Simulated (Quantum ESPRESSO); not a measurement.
# Zone-centre vibrations of CsH

CsH, hexagonal, space group P6₃/mmc (No. 194), with a = 5.092 Å and c = 6.077 Å. Zone-centre modes computed with LDA in Quantum ESPRESSO, at the computed lattice constants. Each line is drawn with a width of 10 cm⁻¹, chosen for the plot; the lines are those of transverse modes, and the longitudinal ones of polar modes lie higher.

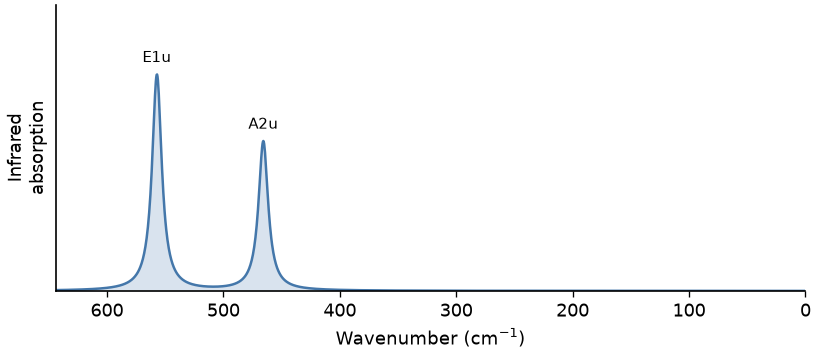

Of the 12 modes at the zone centre three are acoustic. The other 9 lie at six frequencies. The strongest infrared line is the E1u one at 557.1 cm⁻¹.

| frequency (cm⁻¹) | modes | infrared (strongest = 100) |
| --- | --- | --- |
| 30.8 | 2 | 0 |
| 58.5 | 1 | 0 |
| 465.7 | 1 | 69 |
| 519.2 | 1 | 0 |
| 551.9 | 2 | 0 |
| 557.1 | 2 | 100 |

The structure was drawn up for calculations; no measured crystal of this kind stands behind it.

Measured cost of this study's runs, whether or not they are used above (LDA, CsH, 4 atoms, k-mesh 6×6×4, cutoff 74 Ry), on shared hosts:

| program | run | hardware | wall time |
| --- | --- | --- | --- |
| Quantum ESPRESSO's pw.x | SCF | 4 MPI ranks of Arm Neoverse V2 | 17 s |
| Quantum ESPRESSO's ph.x | phonons by linear response | 4 MPI ranks of Arm Neoverse V2 | 5.2 min |
| Quantum ESPRESSO's dynmat.x | zone-centre modes, IR and Raman | 1 thread of Arm Neoverse V2 | 0.47 s |

Each time is that of one step. Some steps read the files of earlier runs, which need not all be listed here.

[This study's Quantum ESPRESSO runs used version 7.5.]
